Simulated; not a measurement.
# GaAs (honeycomb monolayer): the gap up the ladder of methods, part 2 of 2

Aim: the gap of GaAs (honeycomb monolayer) at several levels of theory on one structure, with the time that each takes.

Density functionals, hybrids and G0W0, plane waves, PAW. Known limits of the many-body steps: not at the basis limit; coarse mesh for a sheet; no spin-orbit coupling.

So far. Step 4 (HSE06 on the 3×3×1 mesh): The gap stands +0.86 eV against PBE. Step 5 (PBE0 on the 3×3×1 mesh): The gap stands +1.56 eV against PBE.

In doubt: masses and optical values from hybrid runs of this build are listed as unsure (step 7), which bears on the screening that GW takes from such a start.

**6. G0W0@PBE, 6×6×1 mesh, 669 empty bands, screening to 90 eV, PAW set soft_1 files**

Now the one-shot GW correction: screening in the RPA, then the self-energy of the levels asked for. This step takes PAW set soft_1 files.

This step: G0W0 on PBE, plane waves, PAW; PAW set soft_1.

Contents of input.yaml:

```yaml
crystal:
  lattice:
    - [4.0434596899, 0.0, 0.0]
    - [-2.021729845, 3.5017388106, 0.0]
    - [0.0, 0.0, 24.4]
  atoms:
    - { symbol: Ga, position: [0.3333333333, 0.6666666667, 0.4880720305] }
    - { symbol: As, position: [0.6666666667, 0.3333333333, 0.5119279695] }
  periodic: [true, true, false]
kpoints:
  mp_grid: { grid: [6, 6, 1] }
hamiltonian:
  xc: pbe
  pseudopotentials: { kind: paw, paw: { folder: soft_1 } }
scf:
  occupations: { method: fixed }
  convergence: { dr2_threshold: 1.0e-10 }
gw:
  n_empty_bands: 669
  ecut_chi: 90.0
  qp_bands: [v2, c2]
  qp_kpoints: band_edges
  screening: { model: contour_deformation }
```

Command:

```
$ dft run input.yaml --threads 4 --pin off --max-ram 17510MiB --backend cpu --events-out ev --progress --plain --runs-dir out
```

Numbers of over 12 decimals in the logs are rounded to 6 here.

The program printed:

```text
[...]
Crystal: 2 atoms, lattice volume = 345.483 Å³
Basis set: ecut = 420 eV, 6789 PW (Γ)
Bands: 18, of which v1, the nominal top of the filled ones, is band 14 counted from 1 (13 counted from 0)
Symmetry: 6 space group operations
[...]
k-points: 7 of 36 (time reversal used)
[...]
1    16     -1.5716    -4.6347    -3.1041    -7.9062  0.6979    -1.4021    -1.4042  root
[...]
6    13     -8.2995   -15.1015     2.5070   -12.0496  0.6143    -8.8852    -8.8444  root
     6    14     -5.1784   -14.1140     1.1870   -12.3656  0.6613    -5.7683    -5.7398  root
     6    15     -3.3599    -6.7682    -3.2794   -10.2643  0.6792    -3.1398    -3.1432  root
     6    16      0.2691    -3.8286    -3.4634    -7.3596  0.6948     0.3370     0.3366  root
[key lines of the parts left out:]
SCF converged after 12 iterations
Free energy (F): -8639.050282 eV
Fermi energy:    -5.178375 eV
```

It took 9.1 min on 4 threads of Arm Neoverse V1, shared host; peak memory 8 GiB; 35 min of CPU time.

This step gave:

| Quantity | Value |
| --- | --- |
| bands summed | 683 |
| plane waves in the screening matrix | 679 |
| G0W0 gap on the mesh | 2.132 eV |
| k of the valence top | 0.3333, 0.3333, 0 |
| k of the conduction bottom | 0, 0, 0 |
| starting gap on the mesh | 1.123 eV |
| least direct G0W0 gap on the computed points | 2.258 eV |

The gap on the mesh goes from 1.12 eV to 2.13 eV, a correction of +1.01 eV. Between the two edge states, bare exchange in place of the xc potential would open the gap by 5.42 eV, and correlation takes back 4.41 eV.

**7. G0W0@HSE06, 6×6×1 mesh, 311 empty bands, screening to 54 eV, PAW set soft_1 files**

One-shot GW remembers its start. Another functional's orbitals and levels show by how much. Bands and cutoff are not those of the step before, so part of the change comes from them.

This step: G0W0 on HSE06, plane waves, PAW; PAW set soft_1.

input.yaml, the sections that differ from step 6:

```yaml
hamiltonian:
  xc: hse06
  pseudopotentials: { kind: paw, paw: { folder: soft_1 } }
scf:
  occupations: { method: fixed }
gw:
  n_empty_bands: 311
  ecut_chi: 54.0
  qp_bands: [v2, c2]
  qp_kpoints: band_edges
  screening: { model: contour_deformation }
# crystal, kpoints: as in step 6
```

The program printed:

```text
[...]
Crystal: 2 atoms, lattice volume = 345.483 Å³
Basis set: ecut = 420 eV, 6789 PW (Γ)
Bands: 18, of which v1, the nominal top of the filled ones, is band 14 counted from 1 (13 counted from 0)
Symmetry: 6 space group operations
[...]
k-points: 7 of 36 (time reversal used)
[...]
1    15     -2.3019    -8.5936    -2.9963   -12.1317  0.7484    -1.7488    -1.7601  root
     1    16     -1.3351    -4.2770    -2.5506    -7.1162  0.7797    -1.0433    -1.0465  root
[...]
6    13     -8.9967   -15.0981     2.1914   -12.7274  0.6764    -9.1767    -9.1760  root
     6    14     -5.5700   -14.1213     1.1473   -12.6747  0.7293    -5.8723    -5.8693  root
     6    15     -3.1017    -6.3420    -2.9277    -9.6374  0.7456    -2.7293    -2.7340  root
     6    16      0.5105    -3.5303    -3.0614    -6.7267  0.7850     0.6457     0.6455  root
[key lines of the parts left out:]
Free energy (F): -8640.669823 eV
Fermi energy:    -5.569974 eV
```

Wall time 5.3 min (4 threads); peak memory 4.6 GiB.

This step gave:

| Item | Value |
| --- | --- |
| bands summed | 325 |
| plane waves in the screening matrix | 335 |
| G0W0 gap on the mesh | 2.901 eV |
| k of the valence top | 0.3333, 0.3333, 0 |
| k of the conduction bottom | 0, 0, 0 |
| starting gap on the mesh | 1.928 eV |
| least direct G0W0 gap on the computed points | 2.978 eV |

Against the run with 6×6×1 mesh, 669 empty bands, screening to 90 eV, PAW set soft_1 files on PBE, the gap moves by +0.77 eV, while the start moved by +0.80 eV.

**8. Gap and cost by level**

Times are wall times on 4 threads of Arm Neoverse V1, shared host, good to a factor of about two. G0W0 rows are gaps on the mesh, lowered by the amount that the mesh misses the start's edges, a rough step that assumes the same correction there, and left as they are where G0W0 moved an edge. Each GW time includes its own self-consistent start, and the row with a band path holds that path's cost.

```
     level   mesh  empty bands, cutoff  gap (eV)  least direct gap (eV)     time
       PBE  6×6×1                    -      1.12                   1.24    3.4 s
   PBE+SOC  6×6×1                    -      1.12                   1.14     19 s
     HSE06  3×3×1                    -      1.98                   2.21     22 s
      PBE0  3×3×1                    -      2.68                   2.91     21 s
  G0W0@PBE  6×6×1           669, 90 eV      2.13                      -  9.1 min
G0W0@HSE06  6×6×1           311, 54 eV      2.90                      -  5.3 min
```

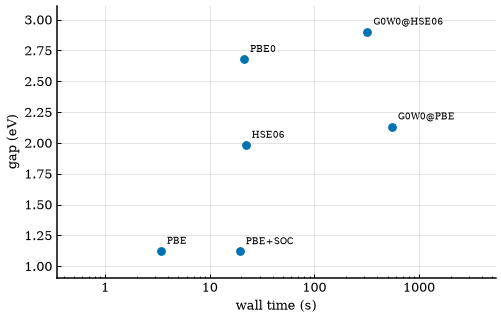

Gap against wall time for each level.

**9. Outcome**

| Quantity | Value |
| --- | --- |
| PBE | 1.12 eV |
| PBE+SOC | 1.12 eV |
| HSE06 | 1.98 eV |
| PBE0 | 2.68 eV |
| G0W0@PBE | 2.13 eV (683 bands) |
| G0W0@HSE06 | 2.90 eV (325 bands) |
| how G0W0 is read | gap on the mesh, lowered by the amount that the mesh misses the start's edges, a rough step that assumes the same correction there |
| known limits | not at the basis limit; coarse mesh for a sheet; no spin-orbit coupling |

In words: The lowest rung within 0.25 eV of G0W0@PBE is HSE06 (1.98 eV), though that yardstick moves with the start of G0W0. Of the functionals, HSE06 lies nearest G0W0@PBE (−0.15 eV), at 0.040 times its time. The G0W0 values span 0.77 eV over their starting points, which themselves span 0.80 eV; the highest and lowest are at different counts of bands, so the spread is not like for like. PBE0 lies 0.70 eV above HSE06, from the long-range exchange that HSE06 screens away. Spin-orbit coupling changes the PBE gap by −0.004 eV; only rows marked SOC hold it. The G0W0 rows differ in bands and cutoff, so their differences hold a basis part of either sign. Bands and cutoff are finite, so the gap is not at the basis limit. The miss can reach some tenths of an eV and take either sign; the mesh is an error of its own. The mesh in the plane is coarse for a sheet; gap and any exciton binding can still move on denser ones.

[Paths, hosts, dates, memory and timing lines, banners, echoed tables and standing remarks are left out of the program output.]

[Logs are printed without paths, hosts, clocks, repeated set-up lines and the standing remarks that a program may print on its own settings, such as how far it seeks lower states.]

[Runs of the session that timed out or met a known fault of the program may be left out.]

[Cells called generated may have been cut or substituted from an entry of the Crystallography Open Database or the Materials Project.]

[Hosts, paths, dates, database ids (printed as entryN), source tags and the programs' standing remarks are cut or masked in the printed files.]
